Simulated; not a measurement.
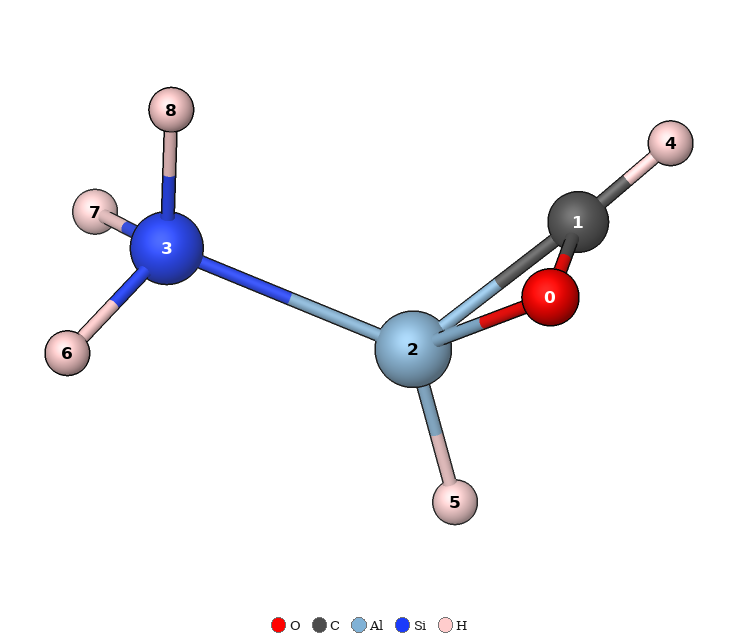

The picture shows the input geometry. Atoms are numbered from 0, in the order of the input.

Input file:

```yaml
crystal:
  periodic: [false, false, false]
  atoms:
    - {symbol: O, position_ang: [1.272848, 1.503663, -0.774340]}
    - {symbol: C, position_ang: [0.941960, 0.760885, -1.723169]}
    - {symbol: Al, position_ang: [0.929392, -0.314784, -0.107610]}
    - {symbol: Si, position_ang: [-1.198553, -0.498592, 1.078493]}
    - {symbol: H, position_ang: [0.904350, 1.217000, -2.727515]}
    - {symbol: H, position_ang: [2.278953, -1.074468, 0.214137]}
    - {symbol: H, position_ang: [-1.048393, -0.292082, 2.547837]}
    - {symbol: H, position_ang: [-1.803359, -1.849584, 0.889966]}
    - {symbol: H, position_ang: [-2.188699, 0.501662, 0.585104]}
basis:
  gaussian: {orbitals: def2-SVP}
hamiltonian: {xc: {name: PBE}}
md: {timestep: 2 fs, n_steps: 50, ensemble: nvt_langevin, temperature: 300, initial_velocities: maxwell_boltzmann, friction: 0.01, seed: 354}
```

It was started with:

```sh
dft run in.yaml --threads 2 --pin off --events-out ev --progress --plain --max-ram 4352MiB
```

Result (its end):

```
mean field -17620.15442596 eV, -647.5287317844 hartree, gradient 1.6e-5 eV, S^2 0.000000; 1 other end points of the search recorded, 0 dependent functions left out
the calculation of the forces begins
reference -17620.15446631 eV, -647.5287332673 hartree; 23, 23 occupied and 66, 66 virtual orbitals, 980 factors
md step    50: t =   100.00 fs  T =   200.5 K  F+E_penalty+E_count = -17620.15442596 eV  E_kin = 0.233260 eV  (28 SCF iters)
Total energy: -17620.15446631 eV, -647.5287332673 hartree
Atom 0 at     1.442076     1.579055    -1.070745 Å, force    -0.186844    -0.362912     0.168104 eV/Å
Atom 1 at     0.868699     0.826890    -1.907318 Å, force     0.383424     0.668552    -0.011247 eV/Å
Atom 2 at     0.981115    -0.339815    -0.406940 Å, force    -0.359644     0.057941     0.504250 eV/Å
Atom 3 at    -0.932642    -0.470741     1.074873 Å, force    -0.113997     0.043687     0.341449 eV/Å
Atom 4 at     0.597449     1.312773    -2.852349 Å, force    -0.234579     0.086401    -0.899224 eV/Å
Atom 5 at     2.290614    -1.072937    -0.007960 Å, force     0.540892    -0.338951    -0.058032 eV/Å
Atom 6 at    -0.357657     0.011786     2.422143 Å, force    -0.412952    -0.158111    -0.296184 eV/Å
Atom 7 at    -1.205023    -1.965663     1.200544 Å, force    -0.107199     0.231289     0.112396 eV/Å
Atom 8 at    -2.252624     0.253618     0.751365 Å, force     0.490899    -0.227896     0.138489 eV/Å
Dipole moment:    -0.055386     0.021158    -0.422987 e Å
```

The run converged.

Time and hardware: the calculation behind this (9 atoms in its input) needed 68 s on 2 threads of Arm Neoverse V1. The host was shared, so the time is rough. The program was a development build.
